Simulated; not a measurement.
# GeH4O2: nudged elastic band

- system: GeH4O2
- method: RKS BLYP/def2-SVP

It belongs to a series of runs on one base structure; here: band between the two ends. Figures and captions count atoms from 1; the log counts them from 0 in places.

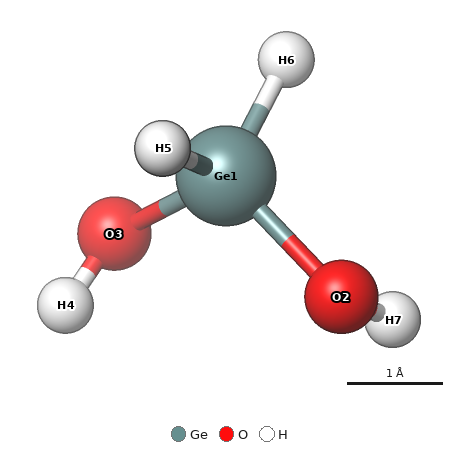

*The starting structure (ball-and-stick view, seen at a tilt; atoms are numbered from 1 in the order of the input). Sticks mark near contacts.*

Input:
```yaml
crystal:
  periodic: [false, false, false]
  atoms:
    - { symbol: Ge, position_ang: [-0.106658, -0.127638, 0.477355] }
    - { symbol: O, position_ang: [-0.279407, 1.538553, -0.20267] }
    - { symbol: O, position_ang: [0.499689, -1.276051, -0.780306] }
    - { symbol: H, position_ang: [1.392641, -1.022358, -1.088065] }
    - { symbol: H, position_ang: [0.906207, 0.082563, 1.634026] }
    - { symbol: H, position_ang: [-1.467896, -0.754122, 0.878919] }
    - { symbol: H, position_ang: [-0.944476, 1.558954, -0.919359] }
basis:
  gaussian: { orbitals: def2-SVP }
hamiltonian:
  xc: blyp
neb:
  order_check: false
  images: 7
  f_tol: 0.05
  max_iterations: 60
  optimiser: lbfgs
  climbing: immediate
  final_atoms:
    - { symbol: Ge, position_ang: [-0.0057317, -0.65436625, 0.72179677] }
    - { symbol: O, position_ang: [0.17779094, 1.12405132, -0.69959187] }
    - { symbol: O, position_ang: [0.64644123, -1.59489109, -0.50801099] }
    - { symbol: H, position_ang: [0.58553723, 0.42152302, -1.27721119] }
    - { symbol: H, position_ang: [0.82927851, -0.07591072, 1.91020244] }
    - { symbol: H, position_ang: [-1.54912693, -0.53529674, 0.98191073] }
    - { symbol: H, position_ang: [-0.68408927, 1.31479146, -1.1291959] }
  initial_path:
    images:
      - { positions_ang: [[-0.106658, -0.127638, 0.477355], [-0.279407, 1.538553, -0.20267], [0.499689, -1.276051, -0.780306], [1.392641, -1.022358, -1.088065], [0.906207, 0.082563, 1.634026], [-1.467896, -0.754122, 0.878919], [-0.944476, 1.558954, -0.919359]] }
      - { positions_ang: [[-0.07990061, -0.23059314, 0.53459051], [-0.18713945, 1.43317752, -0.32568264], [0.54809143, -1.25699726, -0.74755874], [1.17888843, -0.76987172, -1.09049132], [0.88758257, 0.04720861, 1.69287529], [-1.46821539, -0.75398487, 0.91428752], [-0.87920697, 1.53096187, -0.97812063]] }
      - { positions_ang: [[-0.05314322, -0.33354828, 0.59182603], [-0.0948719, 1.32780204, -0.44869527], [0.59649386, -1.23794351, -0.71481148], [0.96513586, -0.51738545, -1.09291764], [0.86895813, 0.01185421, 1.75172458], [-1.46853478, -0.75384774, 0.94965605], [-0.81393794, 1.50296974, -1.03688227]] }
      - { positions_ang: [[-0.02638584, -0.43650342, 0.64906154], [-0.00260435, 1.22242656, -0.57170791], [0.64489628, -1.21888977, -0.68206421], [0.75138329, -0.26489917, -1.09534395], [0.8503337, -0.02350018, 1.81057386], [-1.46885418, -0.75371061, 0.98502457], [-0.74866891, 1.47497761, -1.0956439]] }
      - { positions_ang: [[0.00037155, -0.53945856, 0.70629705], [0.08966321, 1.11705108, -0.69472055], [0.69329871, -1.19983603, -0.64931695], [0.53763072, -0.0124129, -1.09777027], [0.83170927, -0.05885458, 1.86942315], [-1.46917357, -0.75357349, 1.0203931], [-0.68339989, 1.44698548, -1.15440553]] }
      - { positions_ang: [[-0.00115426, -0.56818548, 0.71017198], [0.11169514, 1.11880114, -0.69593838], [0.68158434, -1.29859979, -0.61399046], [0.54960734, 0.09607108, -1.1426305], [0.83110158, -0.06311861, 1.87961797], [-1.48916191, -0.6990043, 1.01077251], [-0.68357223, 1.41393697, -1.14810312]] }
      - { positions_ang: [[-0.00268008, -0.59691241, 0.71404691], [0.13372707, 1.1205512, -0.69715621], [0.66986997, -1.39736356, -0.57866397], [0.56158397, 0.20455506, -1.18749073], [0.83049389, -0.06738265, 1.88981279], [-1.50915025, -0.64443511, 1.00115192], [-0.68374458, 1.38088847, -1.14180071]] }
      - { positions_ang: [[-0.00420589, -0.62563933, 0.71792184], [0.15575901, 1.12230126, -0.69837404], [0.6581556, -1.49612732, -0.54333748], [0.5735606, 0.31303904, -1.23235096], [0.8298862, -0.07164669, 1.90000762], [-1.52913859, -0.58986593, 0.99153133], [-0.68391692, 1.34783996, -1.1354983]] }
      - { positions_ang: [[-0.0057317, -0.65436625, 0.72179677], [0.17779094, 1.12405132, -0.69959187], [0.64644123, -1.59489109, -0.50801099], [0.58553723, 0.42152302, -1.27721119], [0.82927851, -0.07591072, 1.91020244], [-1.54912693, -0.53529674, 0.98191073], [-0.68408927, 1.31479146, -1.1291959]] }
```

Command:
```bash
dft run input.yaml --threads 2 --pin off --max-ram 3072MiB --backend cpu --events-out ev --progress --plain --runs-dir out
```

Output:
```
Engine: dft, aarch64-unknown-linux-gnu
Functional definition: BLYP
  parameter beta = 0.0042
  parameter a = 0.04918
  parameter b = 0.132
  parameter c = 0.2533
  parameter d = 0.349
  exchange = b88_x(beta = beta)
  correlation = lyp_c(a = a, b = b, c = c, d = d)
869 factors; their error is unknown
mean field evaluation 1: about -60657.3490 eV, gradient 8.2e1 eV
mean field evaluation 2: about -60581.2037 eV, gradient 2.0e2 eV
mean field evaluation 4: about -60668.5673 eV, gradient 7.3e0 eV
mean field evaluation 8: about -60668.6416 eV, gradient 8.1e-2 eV
mean field -60668.64162167 eV, -2229.5314569141 hartree, gradient 2.4e-5 eV, S^2 0.000000; 0 other end points of the search recorded, 0 dependent functions left out
the calculation of the forces begins
reference -60668.64191471 eV, -2229.5314676832 hartree; 26, 26 occupied and 54, 54 virtual orbitals, 869 factors
869 factors; their error is unknown
mean field evaluation 16: about -60653.4540 eV, gradient 8.6e1 eV
mean field evaluation 32: about -60666.9907 eV, gradient 4.8e-4 eV
mean field -60666.99069803 eV, -2229.4707865894 hartree, gradient 6.5e-5 eV, S^2 0.000000; 0 other end points of the search recorded, 0 dependent functions left out
[... from here on the field's lines of each further geometry are left out, up to the last ...]
NEB iter   1: max|band force component| = 5.712e0 eV/Å  barrier→ = 1.9424 eV  barrier← = 0.2915 eV  CI = image 5  Δτ_max = 0.1129 Å  (241 SCF iters)
NEB iter   2: max|band force component| = 2.901e0 eV/Å  barrier→ = 1.8246 eV  barrier← = 0.1737 eV  CI = image 5  Δτ_max = 0.0286 Å  (202 SCF iters)
NEB iter   3: max|band force component| = 1.830e0 eV/Å  barrier→ = 1.7972 eV  barrier← = 0.1463 eV  CI = image 5  Δτ_max = 0.0628 Å  (196 SCF iters)
NEB iter   4: max|band force component| = 2.125e0 eV/Å  barrier→ = 1.7557 eV  barrier← = 0.1048 eV  CI = image 5  Δτ_max = 0.0471 Å  (202 SCF iters)
NEB iter   5: max|band force component| = 1.196e0 eV/Å  barrier→ = 1.7531 eV  barrier← = 0.1021 eV  CI = image 5  Δτ_max = 0.0112 Å  (191 SCF iters)
NEB iter   6: max|band force component| = 6.272e-1 eV/Å  barrier→ = 1.7519 eV  barrier← = 0.1010 eV  CI = image 5  Δτ_max = 0.0291 Å  (175 SCF iters)
NEB iter   7: max|band force component| = 7.371e-1 eV/Å  barrier→ = 1.7480 eV  barrier← = 0.0971 eV  CI = image 5  Δτ_max = 0.0164 Å  (190 SCF iters)
NEB iter   8: max|band force component| = 4.102e-1 eV/Å  barrier→ = 1.7474 eV  barrier← = 0.0965 eV  CI = image 5  Δτ_max = 0.0082 Å  (173 SCF iters)
NEB iter   9: max|band force component| = 4.808e-1 eV/Å  barrier→ = 1.7467 eV  barrier← = 0.0958 eV  CI = image 5  Δτ_max = 0.0087 Å  (172 SCF iters)
NEB iter  10: max|band force component| = 3.771e-1 eV/Å  barrier→ = 1.7463 eV  barrier← = 0.0954 eV  CI = image 5  Δτ_max = 0.0171 Å  (169 SCF iters)
NEB iter  11: max|band force component| = 5.899e-1 eV/Å  barrier→ = 1.7453 eV  barrier← = 0.0944 eV  CI = image 5  Δτ_max = 0.0125 Å  (175 SCF iters)
NEB iter  12: max|band force component| = 2.874e-1 eV/Å  barrier→ = 1.7450 eV  barrier← = 0.0941 eV  CI = image 5  Δτ_max = 0.0055 Å  (166 SCF iters)
NEB iter  13: max|band force component| = 3.119e-1 eV/Å  barrier→ = 1.7447 eV  barrier← = 0.0938 eV  CI = image 5  Δτ_max = 0.0058 Å  (163 SCF iters)
NEB iter  14: max|band force component| = 2.715e-1 eV/Å  barrier→ = 1.7445 eV  barrier← = 0.0935 eV  CI = image 5  Δτ_max = 0.0152 Å  (161 SCF iters)
NEB iter  15: max|band force component| = 4.793e-1 eV/Å  barrier→ = 1.7437 eV  barrier← = 0.0928 eV  CI = image 5  Δτ_max = 0.0098 Å  (170 SCF iters)
NEB iter  16: max|band force component| = 2.410e-1 eV/Å  barrier→ = 1.7435 eV  barrier← = 0.0926 eV  CI = image 5  Δτ_max = 0.0040 Å  (158 SCF iters)
NEB iter  17: max|band force component| = 2.548e-1 eV/Å  barrier→ = 1.7433 eV  barrier← = 0.0924 eV  CI = image 5  Δτ_max = 0.0043 Å  (147 SCF iters)
NEB iter  18: max|band force component| = 2.020e-1 eV/Å  barrier→ = 1.7431 eV  barrier← = 0.0922 eV  CI = image 5  Δτ_max = 0.0127 Å  (149 SCF iters)
NEB iter  19: max|band force component| = 3.860e-1 eV/Å  barrier→ = 1.7425 eV  barrier← = 0.0916 eV  CI = image 5  Δτ_max = 0.0077 Å  (171 SCF iters)
NEB iter  20: max|band force component| = 2.038e-1 eV/Å  barrier→ = 1.7424 eV  barrier← = 0.0915 eV  CI = image 5  Δτ_max = 0.0031 Å  (152 SCF iters)
NEB iter  21: max|band force component| = 2.153e-1 eV/Å  barrier→ = 1.7423 eV  barrier← = 0.0913 eV  CI = image 5  Δτ_max = 0.0035 Å  (143 SCF iters)
NEB iter  22: max|band force component| = 1.532e-1 eV/Å  barrier→ = 1.7421 eV  barrier← = 0.0912 eV  CI = image 5  Δτ_max = 0.0101 Å  (148 SCF iters)
NEB iter  23: max|band force component| = 3.087e-1 eV/Å  barrier→ = 1.7417 eV  barrier← = 0.0908 eV  CI = image 5  Δτ_max = 0.0060 Å  (169 SCF iters)
NEB iter  24: max|band force component| = 1.689e-1 eV/Å  barrier→ = 1.7416 eV  barrier← = 0.0907 eV  CI = image 5  Δτ_max = 0.0026 Å  (152 SCF iters)
NEB iter  25: max|band force component| = 1.848e-1 eV/Å  barrier→ = 1.7415 eV  barrier← = 0.0906 eV  CI = image 5  Δτ_max = 0.0030 Å  (143 SCF iters)
NEB iter  26: max|band force component| = 1.180e-1 eV/Å  barrier→ = 1.7414 eV  barrier← = 0.0905 eV  CI = image 5  Δτ_max = 0.0077 Å  (147 SCF iters)
NEB iter  27: max|band force component| = 2.467e-1 eV/Å  barrier→ = 1.7411 eV  barrier← = 0.0901 eV  CI = image 5  Δτ_max = 0.0048 Å  (167 SCF iters)
NEB iter  28: max|band force component| = 1.394e-1 eV/Å  barrier→ = 1.7410 eV  barrier← = 0.0901 eV  CI = image 5  Δτ_max = 0.0022 Å  (148 SCF iters)
NEB iter  29: max|band force component| = 1.609e-1 eV/Å  barrier→ = 1.7409 eV  barrier← = 0.0900 eV  CI = image 5  Δτ_max = 0.0026 Å  (144 SCF iters)
NEB iter  30: max|band force component| = 9.216e-2 eV/Å  barrier→ = 1.7408 eV  barrier← = 0.0899 eV  CI = image 5  Δτ_max = 0.0058 Å  (144 SCF iters)
NEB iter  31: max|band force component| = 1.977e-1 eV/Å  barrier→ = 1.7406 eV  barrier← = 0.0897 eV  CI = image 5  Δτ_max = 0.0038 Å  (163 SCF iters)
NEB iter  32: max|band force component| = 1.153e-1 eV/Å  barrier→ = 1.7405 eV  barrier← = 0.0896 eV  CI = image 5  Δτ_max = 0.0020 Å  (141 SCF iters)
NEB iter  33: max|band force component| = 1.422e-1 eV/Å  barrier→ = 1.7405 eV  barrier← = 0.0895 eV  CI = image 5  Δτ_max = 0.0023 Å  (140 SCF iters)
NEB iter  34: max|band force component| = 7.515e-2 eV/Å  barrier→ = 1.7404 eV  barrier← = 0.0895 eV  CI = image 5  Δτ_max = 0.0043 Å  (141 SCF iters)
NEB iter  35: max|band force component| = 1.591e-1 eV/Å  barrier→ = 1.7402 eV  barrier← = 0.0893 eV  CI = image 5  Δτ_max = 0.0030 Å  (160 SCF iters)
NEB iter  36: max|band force component| = 9.599e-2 eV/Å  barrier→ = 1.7402 eV  barrier← = 0.0892 eV  CI = image 5  Δτ_max = 0.0018 Å  (141 SCF iters)
NEB iter  37: max|band force component| = 1.276e-1 eV/Å  barrier→ = 1.7401 eV  barrier← = 0.0892 eV  CI = image 5  Δτ_max = 0.0021 Å  (132 SCF iters)
NEB iter  38: max|band force component| = 6.375e-2 eV/Å  barrier→ = 1.7401 eV  barrier← = 0.0891 eV  CI = image 5  Δτ_max = 0.0032 Å  (135 SCF iters)
NEB iter  39: max|band force component| = 1.285e-1 eV/Å  barrier→ = 1.7399 eV  barrier← = 0.0890 eV  CI = image 5  Δτ_max = 0.0024 Å  (147 SCF iters)
NEB iter  40: max|band force component| = 8.038e-2 eV/Å  barrier→ = 1.7399 eV  barrier← = 0.0890 eV  CI = image 5  Δτ_max = 0.0017 Å  (137 SCF iters)
NEB iter  41: max|band force component| = 1.161e-1 eV/Å  barrier→ = 1.7398 eV  barrier← = 0.0889 eV  CI = image 5  Δτ_max = 0.0019 Å  (136 SCF iters)
NEB iter  42: max|band force component| = 5.496e-2 eV/Å  barrier→ = 1.7398 eV  barrier← = 0.0889 eV  CI = image 5  Δτ_max = 0.0024 Å  (131 SCF iters)
NEB iter  43: max|band force component| = 1.040e-1 eV/Å  barrier→ = 1.7397 eV  barrier← = 0.0888 eV  CI = image 5  Δτ_max = 0.0020 Å  (146 SCF iters)
NEB iter  44: max|band force component| = 6.764e-2 eV/Å  barrier→ = 1.7397 eV  barrier← = 0.0887 eV  CI = image 5  Δτ_max = 0.0016 Å  (131 SCF iters)
NEB iter  45: max|band force component| = 1.070e-1 eV/Å  barrier→ = 1.7396 eV  barrier← = 0.0887 eV  CI = image 5  Δτ_max = 0.0018 Å  (137 SCF iters)
the calculation of the forces begins
reference -60666.98263692 eV, -2229.4704903490 hartree; 26, 26 occupied and 54, 54 virtual orbitals, 869 factors
869 factors; their error is unknown
mean field evaluation 1888: about -60666.9394 eV, gradient 2.4e0 eV
mean field -60666.90206350 eV, -2229.4675293304 hartree, gradient 2.3e-5 eV, S^2 0.000000; 1 other end points of the search recorded, 0 dependent functions left out
the calculation of the forces begins
reference -60666.90235790 eV, -2229.4675401494 hartree; 26, 26 occupied and 54, 54 virtual orbitals, 869 factors
NEB iter  46: max|band force component| = 4.810e-2 eV/Å  barrier→ = 1.7396 eV  barrier← = 0.0886 eV  CI = image 5  Δτ_max = 0.0000 Å  (324 SCF iters)
```

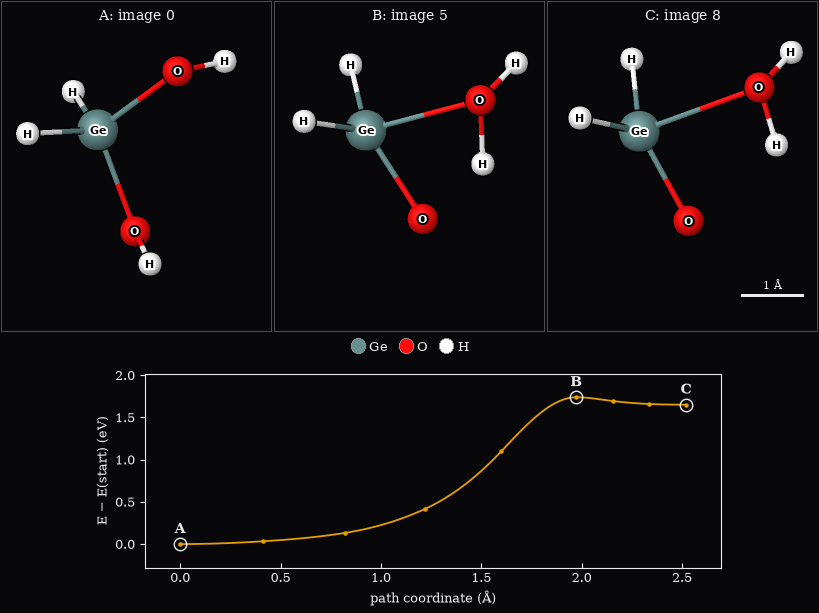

*Images of the last band (counted from 0; ball-and-stick, seen at a tilt) above the energy along the path; the line is a cubic interpolation that uses the forces.*

The highest image is number 5, 1.740 eV above the start and 0.089 eV above the end (the climbing image); the end lies 1.651 eV above the start. The path is 2.52 Å long. The band converged in 46 iterations.

```
Total energy: -60666.90235790 eV, -2229.4675401494 hartree
Atom 0 at    -0.002844    -0.525107     0.684923 Å, force     0.003095     0.002405    -0.003712 eV/Å
Atom 1 at     0.149203     1.066631    -0.664714 Å, force     0.002251     0.002665     0.003881 eV/Å
Atom 2 at     0.704549    -1.281718    -0.687339 Å, force     0.000211     0.000798    -0.005149 eV/Å
Atom 3 at     0.521135     0.114159    -1.138692 Å, force     0.008557     0.004276     0.002593 eV/Å
Atom 4 at     0.834535    -0.042209     1.907634 Å, force     0.001255    -0.004341    -0.000236 eV/Å
Atom 5 at    -1.526302    -0.672089     1.012079 Å, force    -0.001084     0.024221    -0.013728 eV/Å
Atom 6 at    -0.680177     1.340234    -1.113990 Å, force    -0.014286    -0.030024     0.016352 eV/Å
Dipole moment:    -0.493272     0.434955     0.222201 e Å
this run last wrote the band of iteration 46 to [file]
```

The last band as extended XYZ (Å, eV, eV/Å):
```
7
Properties=species:S:1:pos:R:3:forces:R:3 image=0 energy=-60668.64162
Ge   -0.1067   -0.1276    0.4774    0.0026  -0.0011   0.0146
O    -0.2794    1.5386   -0.2027   -0.0118   0.0058  -0.0097
O     0.4997   -1.2761   -0.7803    0.0162  -0.0026  -0.0080
H     1.3926   -1.0224   -1.0881   -0.0080  -0.0013   0.0068
H     0.9062    0.0826    1.6340   -0.0084  -0.0109  -0.0118
H    -1.4679   -0.7541    0.8789    0.0056   0.0117   0.0011
H    -0.9445    1.5590   -0.9194    0.0038  -0.0017   0.0071
7
Properties=species:S:1:pos:R:3:forces:R:3 image=1 energy=-60668.60831
Ge   -0.1019   -0.1587    0.5316    0.0050   0.0177  -0.0191
O    -0.1983    1.4717   -0.2459   -0.0584   0.0497   0.0523
O     0.5635   -1.2936   -0.7098   -0.0684  -0.0222   0.0129
H     1.2113   -0.7957   -1.2471    0.1063  -0.0800  -0.0229
H     0.8563    0.0629    1.7307    0.0093   0.0203  -0.0169
H    -1.4846   -0.7516    0.9188    0.0162  -0.0111  -0.0185
H    -0.8461    1.4649   -0.9783   -0.0100   0.0258   0.0123
7
Properties=species:S:1:pos:R:3:forces:R:3 image=2 energy=-60668.50850
Ge   -0.0800   -0.1987    0.5752   -0.0060   0.0707  -0.0344
O    -0.0978    1.3861   -0.3083   -0.1271   0.1531   0.1514
O     0.6679   -1.2650   -0.6807   -0.0480  -0.0518   0.0336
H     0.9595   -0.5926   -1.3337    0.1757  -0.2298  -0.1076
H     0.8302    0.0213    1.8109    0.0132   0.0267  -0.0426
H    -1.4946   -0.7390    0.9402    0.0209  -0.0064  -0.0486
H    -0.7850    1.3879   -1.0038   -0.0287   0.0374   0.0483
7
Properties=species:S:1:pos:R:3:forces:R:3 image=3 energy=-60668.22721
Ge   -0.0579   -0.2672    0.6106   -0.0743   0.3446  -0.1168
O     0.0100    1.2556   -0.4247   -0.2268   0.3815   0.4189
O     0.7099   -1.2078   -0.7248   -0.0485  -0.0920   0.0618
H     0.7562   -0.3753   -1.2679    0.4045  -0.6224  -0.3307
H     0.8355   -0.0262    1.8585    0.0106   0.0081  -0.1077
H    -1.5026   -0.7235    0.9803    0.0311  -0.0261  -0.0858
H    -0.7510    1.3442   -1.0321   -0.0967   0.0064   0.1603
7
Properties=species:S:1:pos:R:3:forces:R:3 image=4 energy=-60667.54358
Ge   -0.0289   -0.3911    0.6492   -0.2446   1.0025  -0.2584
O     0.0866    1.1305   -0.5600   -0.3576   0.4558   0.7659
O     0.7190   -1.1740   -0.7563   -0.0016   0.7127  -0.4809
H     0.6151   -0.1539   -1.1583    0.7271  -2.0360  -0.1464
H     0.8402   -0.0441    1.8927    0.0182  -0.0653  -0.1015
H    -1.5126   -0.7088    1.0071    0.0250  -0.0929  -0.0574
H    -0.7193    1.3412   -1.0744   -0.1665   0.0231   0.2787
7
Properties=species:S:1:pos:R:3:forces:R:3 image=5 energy=-60666.90206
Ge   -0.0028   -0.5251    0.6849    0.0031   0.0024  -0.0037
O     0.1492    1.0666   -0.6647    0.0023   0.0027   0.0039
O     0.7045   -1.2817   -0.6873    0.0002   0.0008  -0.0051
H     0.5211    0.1142   -1.1387    0.0086   0.0043   0.0026
H     0.8345   -0.0422    1.9076    0.0013  -0.0043  -0.0002
H    -1.5263   -0.6721    1.0121   -0.0011   0.0242  -0.0137
H    -0.6802    1.3402   -1.1140   -0.0143  -0.0300   0.0164
7
Properties=species:S:1:pos:R:3:forces:R:3 image=6 energy=-60666.94687
Ge   -0.0002   -0.5858    0.7064    0.0197  -0.0987   0.0278
O     0.1709    1.0839   -0.6914    0.0112   0.0364  -0.0347
O     0.6860   -1.3799   -0.6288   -0.0047  -0.1390   0.0807
H     0.5114    0.2270   -1.1741   -0.0128   0.2020  -0.0561
H     0.8309   -0.0493    1.9136    0.0013  -0.0053   0.0058
H    -1.5363   -0.6411    1.0140    0.0015   0.0288  -0.0061
H    -0.6625    1.3451   -1.1399   -0.0161  -0.0243  -0.0175
7
Properties=species:S:1:pos:R:3:forces:R:3 image=7 energy=-60666.98234
Ge   -0.0023   -0.6293    0.7208    0.0042  -0.0256   0.0067
O     0.1777    1.1103   -0.7033   -0.0043   0.0180  -0.0056
O     0.6678   -1.4896   -0.5655   -0.0014  -0.0565   0.0322
H     0.5386    0.3265   -1.2266    0.0135   0.0631  -0.0315
H     0.8296   -0.0639    1.9163    0.0008  -0.0055   0.0012
H    -1.5446   -0.5958    1.0059    0.0015   0.0133  -0.0036
H    -0.6666    1.3416   -1.1477   -0.0143  -0.0067   0.0006
7
Properties=species:S:1:pos:R:3:forces:R:3 image=8 energy=-60666.99070
Ge   -0.0057   -0.6544    0.7218    0.0004   0.0077   0.0157
O     0.1778    1.1241   -0.6996    0.0019   0.0040   0.0066
O     0.6464   -1.5949   -0.5080    0.0026  -0.0086  -0.0065
H     0.5855    0.4215   -1.2772    0.0059  -0.0041  -0.0067
H     0.8293   -0.0759    1.9102    0.0004  -0.0018  -0.0028
H    -1.5491   -0.5353    0.9819   -0.0033  -0.0025  -0.0020
H    -0.6841    1.3148   -1.1292   -0.0079   0.0053  -0.0042
```

Key numbers:

```tsv
quantity	value
outcome	converged
highest image above the start	1.740 eV
highest image above the end	0.089 eV
hardware	2 threads of Arm Neoverse V1, 24 GiB of memory available, shared host
wall time	5 min (CPU time 9.5 min)
peak memory	0.14 GiB
```

Notes:

Whether the highest image is a saddle point, and of what order, was not checked.
